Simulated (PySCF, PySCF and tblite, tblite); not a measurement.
# C6H11FS: a path driven as ring inversion, and NMR exchange

Aim: the barrier and rate of ring inversion in C6H11FS (`CS[C@@H]1CC[C@H](F)C1`), and what it does to NMR lines.

Programs: PySCF 2.14.0 with density-fitted response routines of our own, and tblite 0.8.0. All values are computed, except where a source is named. Atoms count from 0 throughout.

## 1. The starting structure

19 atoms, charge 0, multiplicity 1; geometry from: force field or distance geometry start.

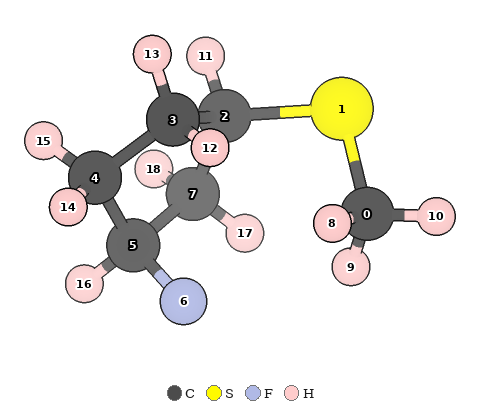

The starting geometry (carbon dark grey, sulfur yellow, fluorine light blue, hydrogen pink), atoms numbered.

## 2. GFN2-xTB relaxation, start minimum

The job: settings as JSON, then the geometry in Å.

```
{"job": {"xc": "GFN2-xTB", "basis": "xTB", "kind": "relax"}, "charge": 0, "multiplicity": 1}
C      2.335000     0.454500    -0.771900
S      1.934100    -1.255000    -0.340100
C      0.209900    -1.115600     0.221700
C     -0.776100    -0.740100    -0.916100
C     -1.830500     0.116200    -0.219800
C     -1.022200     0.904800     0.780200
F     -0.309900     1.865700     0.118400
C     -0.037800    -0.106300     1.361800
H      1.672000     0.824100    -1.557300
H      2.265400     1.110200     0.105900
H      3.349200     0.492000    -1.150800
H     -0.066000    -2.113300     0.591700
H     -0.306900    -0.172300    -1.700400
H     -1.218700    -1.638000    -1.365800
H     -2.343800     0.771900    -0.945100
H     -2.572400    -0.511100     0.290700
H     -1.627700     1.399300     1.547400
H      0.861400     0.356500     1.744000
H     -0.524800    -0.634300     2.197900
```

Command:

```sh
$ OMP_NUM_THREADS=1 python ens_run.py task.json out
```

This one command runs the whole study; its stages follow in the order run.

What it wrote:

```text
step      E/eV     max force
  0    -719.52392    0.849
  1    -719.56204    0.358
  2    -719.57077    0.319
  3    -719.58311    0.272
  4    -719.59169    0.268
  5    -719.59735    0.177
  6    -719.59956    0.090
  7    -719.60084    0.086
  8    -719.60180    0.088
  9    -719.60247    0.069
 10    -719.60288    0.043
 11    -719.60323    0.046
 12    -719.60362    0.050
 13    -719.60403    0.058
 14    -719.60438    0.041
 15    -719.60464    0.038
 16    -719.60488    0.037
 17    -719.60513    0.043
 18    -719.60541    0.046
 19    -719.60573    0.042
 20    -719.60610    0.052
 21    -719.60651    0.050
 22    -719.60689    0.052
 23    -719.60725    0.039
 24    -719.60758    0.045
 25    -719.60790    0.050
 26    -719.60813    0.040
 27    -719.60829    0.029
 28    -719.60839    0.024
 29    -719.60847    0.022
 30    -719.60854    0.014
 31    -719.60858    0.013
 32    -719.60861    0.014
 33    -719.60865    0.015
 34    -719.60868    0.015
 35    -719.60871    0.013
 36    -719.60873    0.011
 37    -719.60875    0.012
 38    -719.60878    0.012
 39    -719.60881    0.011
 40    -719.60883    0.012
 41    -719.60885    0.012
 42    -719.60889    0.016
 43    -719.60893    0.017
 44    -719.60897    0.019
 45    -719.60901    0.015
 46    -719.60905    0.015
 47    -719.60909    0.018
 48    -719.60914    0.018
 49    -719.60919    0.017
 50    -719.60923    0.016
 51    -719.60927    0.015
 52    -719.60930    0.014
 53    -719.60933    0.012
 54    -719.60936    0.013
 55    -719.60939    0.014
 56    -719.60942    0.011
 57    -719.60944    0.012
 58    -719.60946    0.011
 59    -719.60949    0.014
 60    -719.60953    0.016
 61    -719.60957    0.016
 62    -719.60962    0.014
 63    -719.60966    0.016
 64    -719.60973    0.024
 65    -719.60984    0.030
 66    -719.61000    0.035
 67    -719.61023    0.048
 68    -719.61056    0.055
 69    -719.61108    0.068
 70    -719.61198    0.101
 71    -719.61287    0.144
 72    -719.61103    0.181
 73    -719.61534    0.124
 74    -719.61555    0.073
 75    -719.61732    0.071
 76    -719.61659    0.299
 77    -719.61925    0.076
 78    -719.62029    0.070
 79    -719.62051    0.325
 80    -719.62359    0.045
 81    -719.62451    0.049
 82    -719.62445    0.198
 83    -719.62563    0.044
 84    -719.62592    0.041
 85    -719.62645    0.064
 86    -719.62666    0.040
 87    -719.62699    0.037
 88    -719.62721    0.030
 89    -719.62742    0.032
 90    -719.62755    0.030
 91    -719.62765    0.022
 92    -719.62772    0.016
 93    -719.62778    0.012
 94    -719.62781    0.010
 95    -719.62782    0.009
 96    -719.62784    0.011
 97    -719.62785    0.008
 98    -719.62786    0.005
 99    -719.62787    0.005
100    -719.62788    0.006
101    -719.62789    0.005
102    -719.62790    0.006
103    -719.62791    0.007
104    -719.62793    0.008
105    -719.62794    0.009
106    -719.62796    0.009
107    -719.62799    0.013
108    -719.62802    0.015
109    -719.62806    0.014
110    -719.62809    0.014
111    -719.62812    0.013
112    -719.62815    0.012
113    -719.62819    0.013
114    -719.62825    0.020
115    -719.62831    0.020
116    -719.62836    0.013
117    -719.62841    0.015
118    -719.62846    0.017
119    -719.62852    0.024
120    -719.62858    0.021
121    -719.62863    0.012
122    -719.62867    0.011
123    -719.62870    0.012
124    -719.62872    0.010
125    -719.62874    0.008
126    -719.62875    0.009
127    -719.62876    0.009
128    -719.62877    0.011
129    -719.62878    0.007
130    -719.62879    0.009
131    -719.62880    0.010
132    -719.62882    0.008
133    -719.62884    0.007
134    -719.62885    0.007
135    -719.62886    0.009
136    -719.62887    0.011
137    -719.62888    0.008
138    -719.62889    0.005
139    -719.62889    0.003
140    -719.62890    0.003
```

Hardware: 1 thread of Arm Neoverse V2, shared host.

Gain 0.105 eV; displacement 0.31 Å root mean square.

## 3. Relaxed scan, ring torsion 3 driven

The job: settings as JSON, then the geometry in Å.

```
{"job": {"xc": "GFN2-xTB", "basis": "xTB", "coordinate": [["t", [4, 5, 7, 2], 1.0]], "kind": "drive"}, "charge": 0, "multiplicity": 1}
C      2.347511     0.334443    -0.914528
S      1.934183    -1.300139    -0.231842
C      0.180128    -1.093667     0.237924
C     -0.724399    -0.633819    -0.908660
C     -1.847161     0.129234    -0.208838
C     -1.120830     0.873538     0.907298
F     -0.537126     2.019013     0.389357
C     -0.030119    -0.086961     1.383757
H      2.125102     0.359051    -1.977798
H      1.796352     1.106548    -0.388334
H      3.413070     0.472205    -0.762092
H     -0.096460    -2.098548     0.561859
H     -0.185480     0.049253    -1.565364
H     -1.085598    -1.470418    -1.503602
H     -2.367358     0.816947    -0.873346
H     -2.568876    -0.557885     0.232868
H     -1.778970     1.221206     1.709494
H      0.881470     0.465604     1.611316
H     -0.345244    -0.596354     2.293070
```

What it wrote:

```text
point  coordinate     E/eV
  0     10.200     -719.62224
  1      0.100     -719.61572
  2     -9.900     -719.60486
  3    -20.100     -719.59131
```

Hardware: 1 thread of Arm Neoverse V2, shared host.

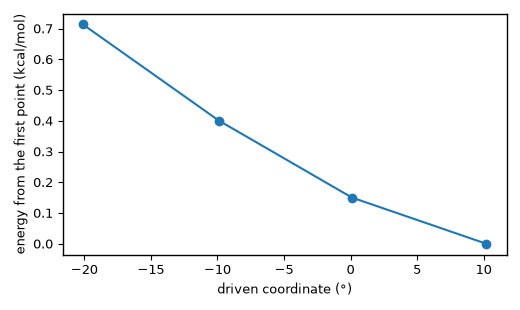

Energy along the scan.

## 4. Relaxed scan, ring torsion 1 driven

The job: settings as JSON, then the geometry in Å.

```
{"job": {"xc": "GFN2-xTB", "basis": "xTB", "coordinate": [["t", [2, 3, 4, 5], 1.0]], "kind": "drive"}, "charge": 0, "multiplicity": 1}
C      2.342095     0.328812    -0.928653
S      1.929319    -1.304464    -0.242449
C      0.178119    -1.093264     0.236155
C     -0.730615    -0.632238    -0.906652
C     -1.848463     0.134389    -0.203053
C     -1.116025     0.876903     0.910340
F     -0.532637     2.021553     0.390296
C     -0.024959    -0.085493     1.382435
H      2.111700     0.353963    -1.990266
H      1.796549     1.101894    -0.398055
H      3.409031     0.464114    -0.783973
H     -0.098820    -2.097459     0.561882
H     -0.192792     0.048758    -1.566317
H     -1.096533    -1.468572    -1.498975
H     -2.368872     0.823569    -0.865883
H     -2.571154    -0.550076     0.241043
H     -1.770386     1.225228     1.715343
H      0.888757     0.465153     1.606407
H     -0.337380    -0.594179     2.293072
```

What it wrote:

```text
point  coordinate     E/eV
  0     23.600     -719.59319
  1      7.900     -719.54726
  2     -8.000     -719.56538
  3    -23.200     -719.58772
  4    -38.000     -719.56718
```

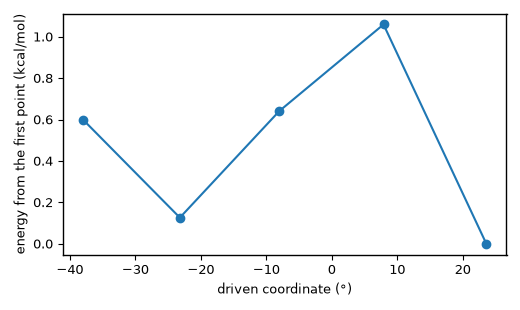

Energy along the scan.

## 5. Relaxed scan, ring torsion 3 driven

The job: settings as JSON, then the geometry in Å.

```
{"job": {"xc": "GFN2-xTB", "basis": "xTB", "coordinate": [["t", [4, 5, 7, 2], 1.0]], "kind": "drive"}, "charge": 0, "multiplicity": 1}
C      1.979598     0.668756    -1.001620
S      1.955175    -1.038950    -0.384763
C      0.266584    -1.228112     0.305409
C     -0.856352    -1.017375    -0.712381
C     -1.337992     0.420948    -0.520087
C     -1.015547     0.783797     0.934595
F     -0.442099     2.042692     0.989080
C     -0.034097    -0.271267     1.462426
H      1.405263     0.740507    -1.920733
H      1.600552     1.346862    -0.245114
H      3.021480     0.894732    -1.205575
H      0.297715    -2.263906     0.646742
H     -0.518920    -1.207801    -1.730101
H     -1.668274    -1.712995    -0.491744
H     -0.796367     1.108418    -1.169503
H     -2.400192     0.524081    -0.735262
H     -1.912496     0.854669     1.558503
H      0.871153     0.212612     1.829892
H     -0.479009    -0.816899     2.294099
```

What it wrote:

```text
point  coordinate     E/eV
  0     -3.300     -719.58743
  1     -9.000     -719.58556
  2    -14.600     -719.58602
  3    -20.300     -719.58906
```

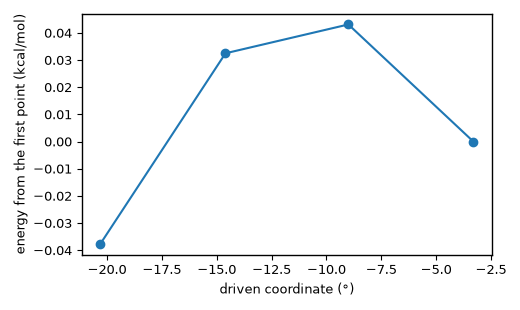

Energy along the scan.

## 6. Nudged elastic band, leg 1

The job: settings as JSON, then the geometry in Å.

```
{"job": {"xc": "GFN2-xTB", "basis": "xTB", "kind": "neb"}, "charge": 0, "multiplicity": 1}
C      2.347511     0.334443    -0.914528
S      1.934183    -1.300139    -0.231842
C      0.180128    -1.093667     0.237924
C     -0.724399    -0.633819    -0.908660
C     -1.847161     0.129234    -0.208838
C     -1.120830     0.873538     0.907298
F     -0.537126     2.019013     0.389357
C     -0.030119    -0.086961     1.383757
H      2.125102     0.359051    -1.977798
H      1.796352     1.106548    -0.388334
H      3.413070     0.472205    -0.762092
H     -0.096460    -2.098548     0.561859
H     -0.185480     0.049253    -1.565364
H     -1.085598    -1.470418    -1.503602
H     -2.367358     0.816947    -0.873346
H     -2.568876    -0.557885     0.232868
H     -1.778970     1.221206     1.709494
H      0.881470     0.465604     1.611316
H     -0.345244    -0.596354     2.293070
```

What it wrote:

```text
image   E - E0 / eV
  0       0.0000
  1       0.0108
  2       0.0240
  3       0.0037
  4       0.0362
  5       0.0852
  6       0.0392
```

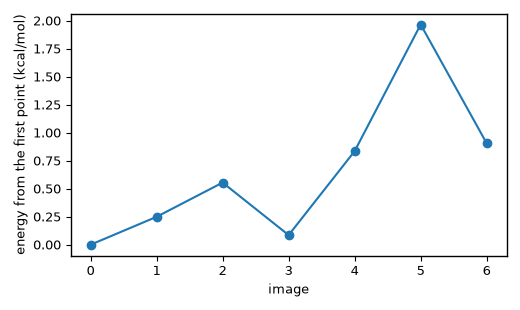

Energy along the band.

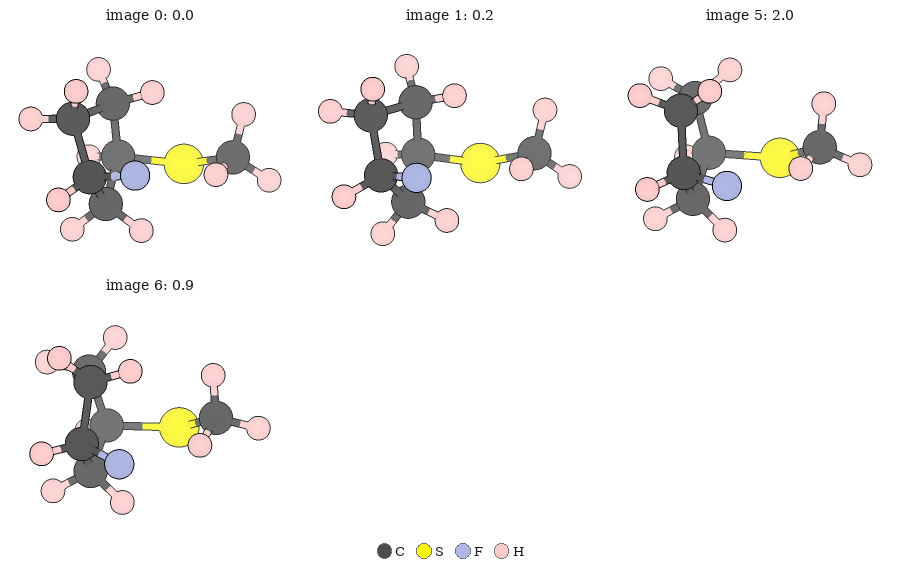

Images along the band, with energies in kcal/mol.

## 7. Saddle search, leg 1

The job: settings as JSON, then the geometry in Å.

```
{"job": {"xc": "GFN2-xTB", "basis": "xTB", "kind": "saddle"}, "charge": 0, "multiplicity": 1}
C      2.105683     0.573067    -0.965954
S      1.983972    -1.108246    -0.288091
C      0.249396    -1.195892     0.300597
C     -0.792192    -0.929407    -0.794040
C     -1.553790     0.348432    -0.412842
C     -1.008375     0.833376     0.934452
F     -0.340473     2.036289     0.762276
C     -0.043853    -0.232350     1.455573
H      1.711915     0.598382    -1.978291
H      1.578702     1.270689    -0.327517
H      3.163965     0.815420    -0.978949
H      0.197971    -2.230352     0.643491
H     -0.310685    -0.828251    -1.765326
H     -1.479104    -1.773391    -0.860028
H     -1.406991     1.137288    -1.150699
H     -2.622788     0.156123    -0.338324
H     -1.802289     1.059979     1.653627
H      0.867667     0.239416     1.823512
H     -0.498731    -0.770571     2.286535
```

What it wrote:

```text
step      E/eV     max force
  0    -719.54365   0.0255
  1    -719.54974   0.1172
  2    -719.54657   0.0316
  3    -719.54965   0.0432
  4    -719.55169   0.0723
  5    -719.55286   0.0976
  6    -719.55437   0.0533
  7    -719.55558   0.0781
  8    -719.55663   0.0844
  9    -719.55756   0.0788
 10    -719.55838   0.0759
 11    -719.55920   0.0427
 12    -719.55943   0.0291
 13    -719.55955   0.0177
 14    -719.55958   0.0057
 15    -719.55958   0.0022
lowest wavenumbers (cm-1): -81.8 78.0 94.4 168.2 208.8 290.0
```

Hardware: 1 thread of Arm Neoverse V2, shared host.

Point group C1; 1 imaginary mode, 82i cm⁻¹, carried by C4, F6, H14, H15. Steps downhill from it reached both ends.

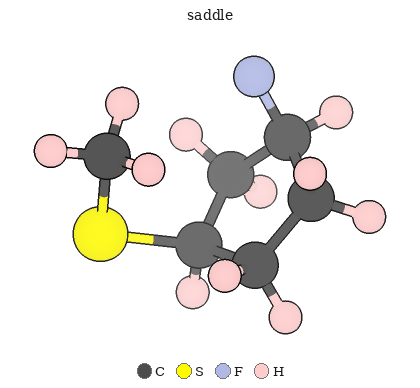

The saddle point.

## 8. Nudged elastic band, leg 2

The job: settings as JSON, then the geometry in Å.

```
{"job": {"xc": "GFN2-xTB", "basis": "xTB", "kind": "neb"}, "charge": 0, "multiplicity": 1}
C      1.981342     0.669695    -0.997313
S      1.954675    -1.039541    -0.385052
C      0.266520    -1.229113     0.306050
C     -0.857265    -1.020429    -0.711251
C     -1.338684     0.418404    -0.521551
C     -1.013609     0.784712     0.931746
F     -0.437010     2.042281     0.981975
C     -0.034479    -0.271267     1.461976
H      1.405238     0.744898    -1.914944
H      1.605252     1.346997    -0.238678
H      3.023310     0.893878    -1.202751
H      0.298707    -2.264458     0.648611
H     -0.520574    -1.213031    -1.728777
H     -1.669034    -1.715736    -0.488690
H     -0.798660     1.104683    -1.173646
H     -2.401340     0.520737    -0.735061
H     -1.909740     0.859919     1.556183
H      0.870913     0.211067     1.831009
H     -0.481891    -0.815766     2.293020
```

What it wrote:

```text
image   E - E0 / eV
  0       0.0000
  1       0.0037
  2       0.0047
  3       0.0044
  4       0.0049
  5      -0.0005
  6      -0.0027
```

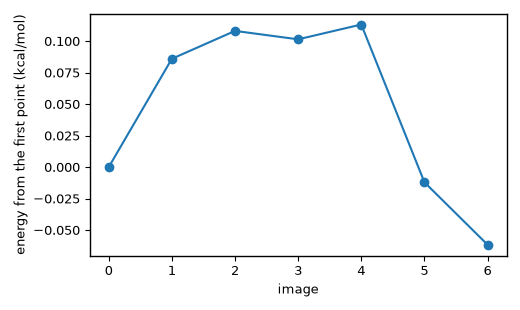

Energy along the band.

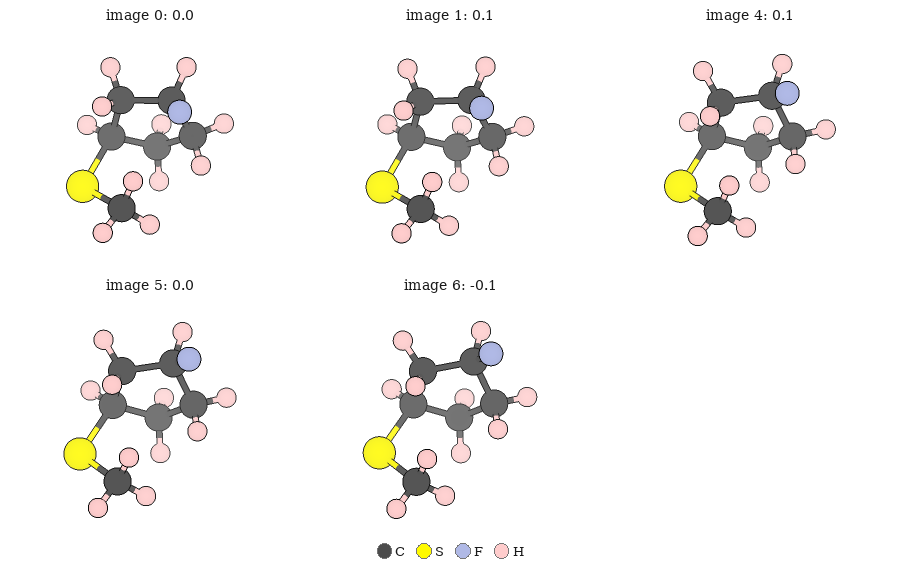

Images along the band, with energies in kcal/mol.

## 9. Saddle search, leg 2

The job: settings as JSON, then the geometry in Å.

```
{"job": {"xc": "GFN2-xTB", "basis": "xTB", "kind": "saddle"}, "charge": 0, "multiplicity": 1}
C      2.055499     0.542497    -1.047386
S      1.935494    -1.144226    -0.382576
C      0.245037    -1.192674     0.325551
C     -0.855002    -0.952801    -0.717623
C     -1.304540     0.488635    -0.499919
C     -1.176238     0.684132     1.010938
F     -0.971848     2.012882     1.321452
C      0.029577    -0.160853     1.440040
H      1.479647     0.625414    -1.964382
H      1.714127     1.261614    -0.309048
H      3.106558     0.708292    -1.259650
H      0.201887    -2.212361     0.710250
H     -0.500551    -1.130988    -1.732578
H     -1.683650    -1.637514    -0.528811
H     -0.633041     1.187794    -0.997396
H     -2.316160     0.672775    -0.857853
H     -2.092230     0.390342     1.535999
H      0.896969     0.493350     1.546401
H     -0.131537    -0.636309     2.406590
```

What it wrote:

```text
step      E/eV     max force
  0    -719.58474   0.0511
  1    -719.58784   0.0516
  2    -719.58723   0.0620
  3    -719.58690   0.0391
  4    -719.58627   0.1108
  5    -719.58675   0.0153
  6    -719.58670   0.0114
  7    -719.58670   0.0020
lowest wavenumbers (cm-1): -33.5 99.2 162.8 199.5 208.3 291.2
```

Point group C1; 1 imaginary mode, 34i cm⁻¹, carried by F6, C0. Steps downhill from it reached both ends.

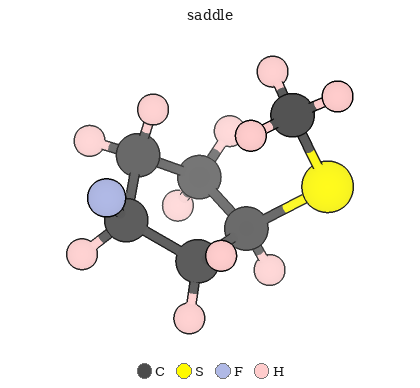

The saddle point.

## 10. Shieldings, start: B3LYP/pcSseg-1

The job: settings as JSON, then the geometry in Å.

```
{"job": {"kind": "nmr", "xc": "B3LYP", "basis": "pcSseg-1", "pop": false}, "charge": 0, "multiplicity": 1}
C      2.347511     0.334443    -0.914528
S      1.934183    -1.300139    -0.231842
C      0.180128    -1.093667     0.237924
C     -0.724399    -0.633819    -0.908660
C     -1.847161     0.129234    -0.208838
C     -1.120830     0.873538     0.907298
F     -0.537126     2.019013     0.389357
C     -0.030119    -0.086961     1.383757
H      2.125102     0.359051    -1.977798
H      1.796352     1.106548    -0.388334
H      3.413070     0.472205    -0.762092
H     -0.096460    -2.098548     0.561859
H     -0.185480     0.049253    -1.565364
H     -1.085598    -1.470418    -1.503602
H     -2.367358     0.816947    -0.873346
H     -2.568876    -0.557885     0.232868
H     -1.778970     1.221206     1.709494
H      0.881470     0.465604     1.611316
H     -0.345244    -0.596354     2.293070
```

What it wrote:

```text
coarse grid: 16048 points
cycle   1  E = -733.1235999263  dE =  8.236e-01  |g| = 5.862e-01  |ddm| = 3.848e+00
cycle   2  E = -733.0851258323  dE =  3.847e-02  |g| = 7.935e-01  |ddm| = 1.081e+00
cycle   3  E = -733.1922145839  dE = -1.071e-01  |g| = 8.732e-02  |ddm| = 6.108e-01
cycle   4  E = -733.1934874942  dE = -1.273e-03  |g| = 3.329e-02  |ddm| = 1.033e-01
cycle   5  E = -733.1936961963  dE = -2.087e-04  |g| = 8.263e-03  |ddm| = 3.132e-02
cycle   6  E = -733.1937104425  dE = -1.425e-05  |g| = 2.878e-03  |ddm| = 1.224e-02
cycle   7  E = -733.1937122314  dE = -1.789e-06  |g| = 6.425e-04  |ddm| = 3.656e-03
final grid: 149696 points
cycle   8  E = -733.2621587067  dE = -5.220e-05  |g| = 7.339e-03  |ddm| = 2.879e-02
cycle   9  E = -733.2621475586  dE =  1.115e-05  |g| = 1.049e-02  |ddm| = 1.311e-02
cycle  10  E = -733.2621707598  dE = -2.320e-05  |g| = 1.038e-03  |ddm| = 8.089e-03
cycle  11  E = -733.2621709489  dE = -1.891e-07  |g| = 2.604e-04  |ddm| = 1.223e-03
cycle  12  E = -733.2621709603  dE = -1.145e-08  |g| = 8.570e-05  |ddm| = 2.735e-04
cycle  13  E = -733.2621709620  dE = -1.706e-09  |g| = 2.394e-05  |ddm| = 1.282e-04
cycle  14  E = -733.2621709622  dE = -1.382e-10  |g| = 4.577e-06  |ddm| = 2.943e-05
converged SCF energy = -733.2621709622

GIAO shielding tensors (ppm)
atom      isotropic    diamagn.    paramagn.     s11        s22        s33       span
  0 C      167.875     250.293     -82.419    153.996    166.118    183.510     29.514
  1 S      488.671    1055.760    -567.088    367.803    419.576    678.635    310.832
  2 C      131.720     248.079    -116.359    107.589    137.697    149.874     42.285
  3 C      149.170     246.664     -97.493    115.951    158.853    172.707     56.756
  4 C      141.579     249.344    -107.766    119.663    144.343    160.729     41.066
  5 C       81.586     241.673    -160.086     52.049     74.124    118.586     66.538
  6 F      364.417     476.655    -112.237    293.007    371.576    428.670    135.663
  7 C      133.869     248.612    -114.743     98.005    139.290    164.312     66.307
  8 H       29.424      30.362      -0.937     24.473     27.087     36.713     12.240
  9 H       29.904      32.014      -2.110     24.483     30.313     34.916     10.433
 10 H       29.997      28.676       1.321     24.685     27.000     38.304     13.618
 11 H       28.929      31.654      -2.725     25.155     26.912     34.721      9.566
 12 H       29.846      32.363      -2.517     25.320     30.796     33.423      8.102
 13 H       29.986      30.388      -0.402     25.462     27.860     36.636     11.174
 14 H       29.693      29.492       0.201     25.750     26.878     36.451     10.702
 15 H       30.386      30.438      -0.052     26.065     27.949     37.145     11.080
 16 H       26.658      28.926      -2.268     22.814     26.192     30.969      8.155
 17 H       29.819      30.927      -1.109     25.923     29.945     33.589      7.666
 18 H       29.276      30.562      -1.286     24.997     27.804     35.029     10.032
```

Wall time 26 s (1 thread of Arm Neoverse V2, shared host); peak memory 0.88 GiB.

In short: HOMO -5.97 eV, LUMO 0.73 eV; dipole 1.80 D.

(Continued in part 2 of 2.)
